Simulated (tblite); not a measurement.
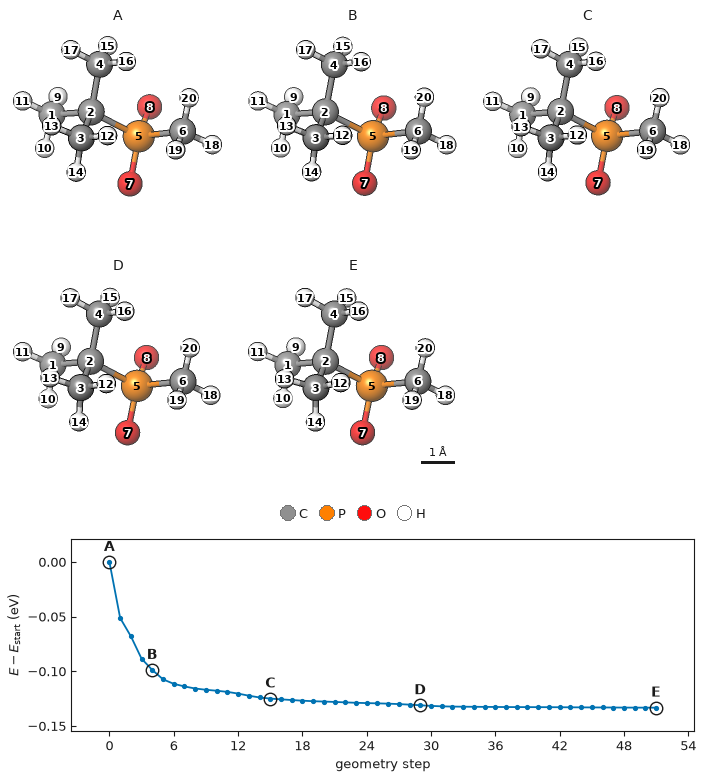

Frames of a relaxation of C5H12O2P (charge −1), marked on the history of the run. The picture is a ball-and-stick view, seen from a free direction.

Method: GFN2-xTB geometry optimisation, gas phase in tblite. 

What happens along the run?

Answer. The largest move after the best rigid fit is that of H15, 0.14 Å. Largest moves by element: H 0.14 Å, O 0.10 Å, P 0.06 Å, C 0.05 Å. Some distances before and after: P5–C6 1.814 → 1.873 Å, C1–C2 1.539 → 1.521 Å, P5–O8 1.508 → 1.492 Å, C1–H10 1.101 → 1.089 Å. Bond angles that change, for instance: P5–C6–H18 108.6° → 104.4°, C1–C2–P5 106.7° → 102.7°, O7–P5–O8 122.1° → 118.9°. After 51 geometry steps the energy has fallen by 0.133 eV. The run took 0.33 s on 1 thread of Arm Neoverse V2, with other jobs on the host. From step 0 to 4: O atoms move most (0.05 Å), energy −0.099 eV. From step 4 to 15: H atoms move most (0.06 Å), energy −0.026 eV. From step 15 to 29: H atoms move most (0.06 Å), energy −0.006 eV. From step 29 to 51: H15 moves most (0.05 Å), energy −0.002 eV.

| step | E − E(0), eV |
| --- | --- |
| 0 | 0.0000 |
| 1 | -0.0512 |
| 2 | -0.0679 |
| 3 | -0.0884 |
| 4 | -0.0987 |
| 5 | -0.1073 |
| 6 | -0.1114 |
| 7 | -0.1138 |
| 8 | -0.1156 |
| 9 | -0.1168 |
| 10 | -0.1177 |
| 12 | -0.1203 |
| 14 | -0.1238 |
| 16 | -0.1255 |
| 19 | -0.1273 |
| 21 | -0.1279 |
| 23 | -0.1287 |
| 25 | -0.1292 |
| 27 | -0.1299 |
| 29 | -0.1310 |
| 32 | -0.1322 |
| 34 | -0.1324 |
| 36 | -0.1325 |
| 38 | -0.1326 |
| 40 | -0.1327 |
| 42 | -0.1328 |
| 45 | -0.1329 |
| 47 | -0.1330 |
| 49 | -0.1331 |
| 51 | -0.1332 |
